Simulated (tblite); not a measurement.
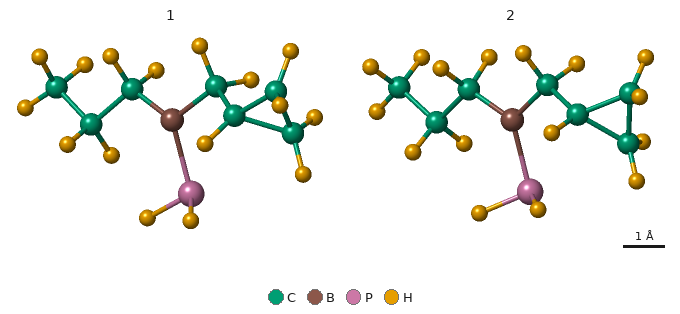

Two geometries of C₇H₁₆BP, drawn at one scale. One is the start of a relaxation, the other its converged end. A ball-and-stick model, seen from a free direction.

The calculation used GFN2-xTB geometry optimisation, gas phase (tblite 0.8.0). 

Question: Which one is relaxed?

Answer: Structure 2 is the relaxed one. The largest moves after the best rigid fit, 0.72 Å, are those of H atoms. By element the largest moves are H 0.72 Å, C 0.45 Å, P 0.09 Å, B 0.04 Å. Among the contacts that change: H–P 1.479 → 1.378 Å, H–P 1.448 → 1.380 Å, B–P 1.943 → 1.884 Å, C–H 1.137 → 1.094 Å. Bond angles that change, for instance: H–P–H 104.8° → 95.0°, C–C–C 111.8° → 119.9°, B–P–H 107.9° → 99.8°. Groups turn about C–C by about 35°. The energy falls by 22.7 kcal/mol in 160 geometry steps. Cost: 1.7 s on 1 thread of Arm Neoverse V1 (shared host).
